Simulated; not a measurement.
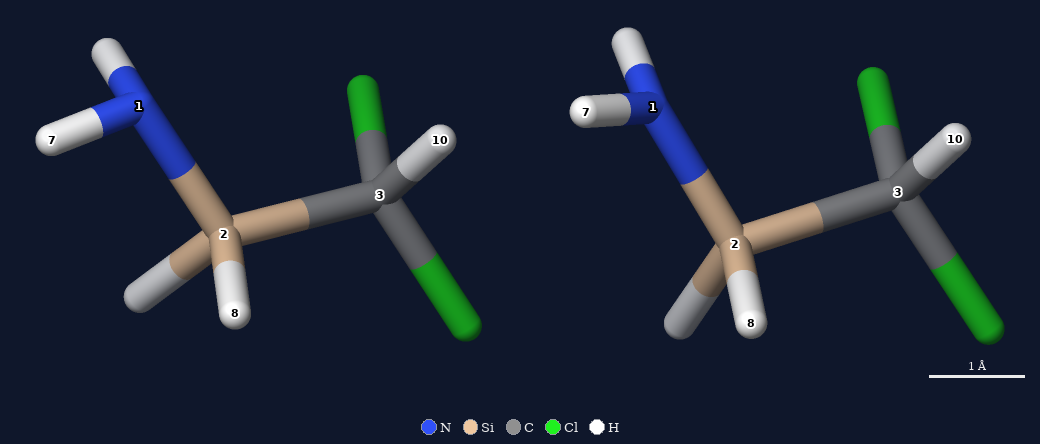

Two geometries of CH$_{5}$Cl$_{2}$NSi (coarse preliminary run), drawn at one scale. One is the start of a relaxation, the other its converged end. A stick model, seen at a tilt.

Level of theory: RKS PBE-D4/def2-SVP. Set-up: force threshold 0.03 eV/Å; at most 200 steps.

> Which of the two is the end point?

The right one is the relaxed one. The start comes from a force field. The energy falls by 0.571 eV in 7 accepted moves (9 points after the start). The largest force component goes from 2.2 to 0.011 eV/Å. The line search rejected the trial steps at points 3, 4 of the run, counted from 0. The largest move after the best rigid fit is that of an H atom, 0.42 Å. Largest moves by element: H 0.42 Å, Si 0.15 Å, Cl 0.14 Å, N 0.14 Å, C 0.04 Å. Some distances before and after: C–Si 1.832 → 1.916 Å, C–Cl 1.721 → 1.798 Å, H–Si 1.441 → 1.502 Å, H–Si 1.459 → 1.507 Å. Bond angles that change, for instance: N–Si–H 104.3° → 117.8°, Si–N–H 107.1° → 119.7°, H–N–H 99.7° → 111.1°. Cost: 15 s on 4 threads of Arm Neoverse V1, with other jobs on the host.
